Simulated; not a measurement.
System: Mg4Au, space group Cmmm (No. 65), 5 atoms in the cell.

```
Mg Au
1.0
     2.28787   -5.38156    0.00000
     2.28787    5.38156    0.00000
     0.00000    0.00000    4.59990
Mg Au
4 1
Cartesian
  2.2879 -3.8392 2.3000
  2.2879 1.5650 0.0000
  2.2879 -1.5650 0.0000
  2.2879 3.8392 2.3000
  0.0000 0.0000 0.0000
```

Computed with an electronic-structure code: DFT PBE, scalar-relativistic, plane waves, PAW, no spin polarisation, 10×10×8 k mesh, 420 eV cutoff, Gaussian smearing of 0.1 eV.

What does the calculation give for the electronic structure? The path is Γ–Y–C0|Σ0–Γ–Z–A0|E0–T–Y|Γ–S–R–Z–T.

A metal: bands cross the Fermi level along this path. At T the nearest levels lie 2.79 eV below and 1.03 eV above the Fermi level. The density of states at the Fermi level is about 2.1 per eV and cell (mean within 0.25 eV), or 0.42 per atom.

The structure is an invented one, so it need not be a known or stable phase. Spin-orbit coupling is left out, which matters for Au.

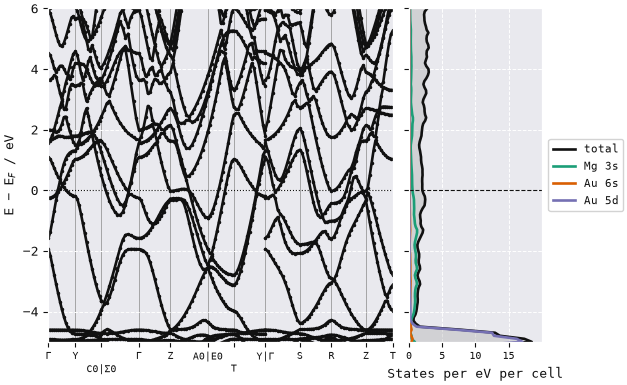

Band structure and density of states. Energies are counted from the Fermi level. The partial curves are projected on Löwdin-orthogonalised atomic shells; they sum to less than the total at higher energies, where shells without a projector contribute.

Run time: the PBE single point behind this (5 atoms in its input) took 2.3 min of wall time on one thread of Arm Neoverse V2, with a peak memory of 0.97 GiB. Launch command: `dft run input.yaml --threads 1 --pin off --max-ram 3072MiB --backend cpu --events-out ev --progress --plain --runs-dir out`. The host was shared with other jobs. The program was a development build.
